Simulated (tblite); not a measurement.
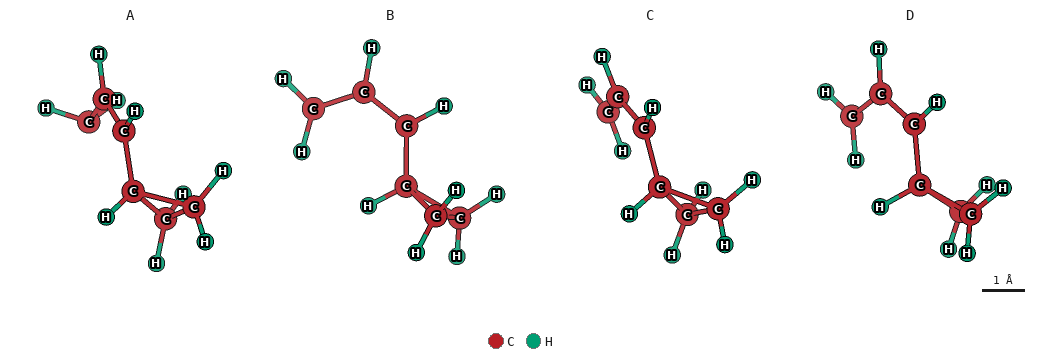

4 geometries from one relaxation of C6H9 (multiplicity 2), in shuffled order. Style: ball-and-stick. Shown from a free direction.

These are results of GFN2-xTB geometry optimisation, gas phase (tblite 0.8.0), not measurements. 

> Put them in the order of the run, from the start to the converged end.

A, C, D, B. They are steps 0, 37, 100, 146, at +177.5 kJ/mol, +24.9 kJ/mol, +12.8 kJ/mol relative to the last. After 146 geometry steps the energy has fallen by 177.5 kJ/mol. An H atom moves most after the best rigid fit: 2.52 Å. By element the largest moves are H 2.52 Å, C 1.07 Å. Near-neighbour distances that change, for instance: C–C 1.480 → 1.365 Å, C–C 1.291 → 1.388 Å, C–H 1.134 → 1.075 Å, C–H 1.117 → 1.079 Å. Bond angles that change, for instance: C–C–H 105.3° → 122.5°, H–C–H 104.5° → 116.7°, C–C–H 110.3° → 120.8°. Groups turn about C–C by about 100°. The run took 0.73 s on 1 thread of AMD EPYC 7B13, with other jobs on the host.
